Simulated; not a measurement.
SiNH4 (charge +1): single-point calculation

The run: single-point calculation of SiNH4, charge +1. Method and program: HF/3-21G, UHF.

The geometry was optimised with HF/3-21G.

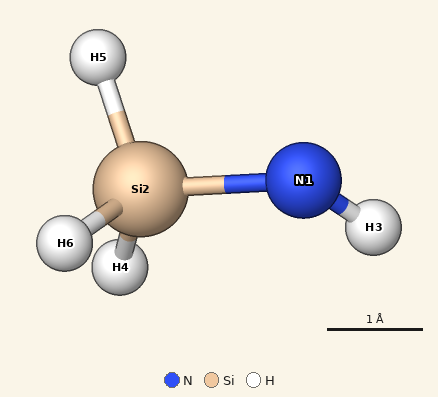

Fig. 1: The structure (ball-and-stick view, seen at a tilt; atoms are numbered from 1 in the order of the input). Bond lengths as drawn: H–N 1.02 Å, H–Si 1.48 to 1.49 Å and N–Si 1.81 Å.

### The input
```yaml
crystal:
  periodic: [false, false, false]
  atoms:
    - {symbol: "N", position_ang: [0.871701, -0.793066, 0.725421]}
    - {symbol: Si, position_ang: [-0.174734, 0.364382, -0.185419]}
    - {symbol: H, position_ang: [0.681925, -1.793711, 0.693391]}
    - {symbol: H, position_ang: [-1.284316, -0.258083, -0.963767]}
    - {symbol: H, position_ang: [0.702292, 1.111352, -1.118596]}
    - {symbol: H, position_ang: [-0.754867, 1.305126, 0.802969]}
basis:
  gaussian: {orbitals: 3-21G.json}
hamiltonian: {xc: hf}
total_charge: 1
magnetization: {spin_polarized: true, initial_magnetization: 0}
```

Launched with:
```bash
dft run job.yaml --threads 1 --pin off --max-ram 3480MiB --events-out events.jsonl --progress --plain --runs-dir runs
```

### Output
```
Functional definition: HF
  name "HF"
  exchange = exact_x
  correlation = 0
356 factors; integrals over basis functions are off by at most 1.1e-3 eV
mean field evaluation 1: about -9338.6199 eV, gradient 2.8e1 eV
mean field evaluation 2: about -9338.7520 eV, gradient 2.8e1 eV
mean field evaluation 4: about -9344.4627 eV, gradient 5.1e0 eV
mean field evaluation 8: about -9344.8630 eV, gradient 4.9e-3 eV
mean field evaluation 16: about -9346.0067 eV, gradient 1.1e-1 eV
mean field evaluation 32: about -9345.9001 eV, gradient 3.5e-1 eV
mean field evaluation 64: about -9345.9101 eV, gradient 1.7e-1 eV
mean field evaluation 96: about -9341.7666 eV, gradient 6.5e0 eV
mean field evaluation 128: about -9340.8925 eV, gradient 1.5e1 eV
mean field evaluation 160: about -9341.6604 eV, gradient 2.4e1 eV
mean field -9346.00684639 eV, -343.4594166539 hartree, gradient 8.3e-6 eV, S^2 0.931495; 3 other end points of the search recorded, 0 dependent functions left out
reference -9346.00684639 eV, -343.4594166539 hartree; 12, 12 occupied and 18, 18 virtual orbitals, 356 factors
Total energy: -9346.00684639 eV, -343.4594166539 hartree
```

### Results in brief

| quantity | value |
| --- | --- |
| outcome | converged |
| total energy | −343.459417 hartree |
| basis functions | 30 |
| ⟨S²⟩ | 0.931 |
| SCF solution under orbital rotations | stable |
| hardware | 1 thread of Arm Neoverse N1, 112 GiB of memory available, shared host |
| wall time | 0.68 s |
| peak memory | 0.083 GiB |

⟨S²⟩ is 0.93 against 0.00 for a pure state: the solution is spin-contaminated.
